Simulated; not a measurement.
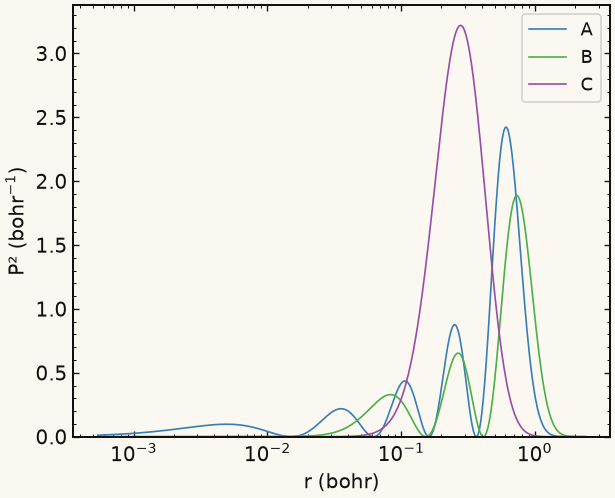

System: Np²²⁺ (Z = 93, 71 electrons), configuration [Xe] 4f14 5d3 (high spin). The calculation used the in-house radial solver at this level: scalar-relativistic Kohn-Sham, LB94 model potential, spin-polarised, spherical densities, finite nucleus.

```
Z 93
configuration [Xe] 4f14 5d3
relativity scalar-relativistic
functional lda,pw
spin polarised
nucleus finite rms 5.7436 fm
c 137.035999084
```

The plot shows the radial probability densities P² of 5s up, 5d up and 4f up.

**Which curve belongs to which orbital?**

A is 5s up; B is 5d up; C is 4f up. 4f up: outer maximum at 0.278 bohr, ⟨r⟩ = 0.341 bohr, 0 nodes, eigenvalue −908.8 eV; 5s up: outer maximum at 0.608 bohr, ⟨r⟩ = 0.627 bohr, 4 nodes, eigenvalue −807.5 eV; 5d up: outer maximum at 0.732 bohr, ⟨r⟩ = 0.761 bohr, 2 nodes, eigenvalue −563.9 eV.

The run behind this needed 0.54 s of wall time on one thread (processor not recorded).
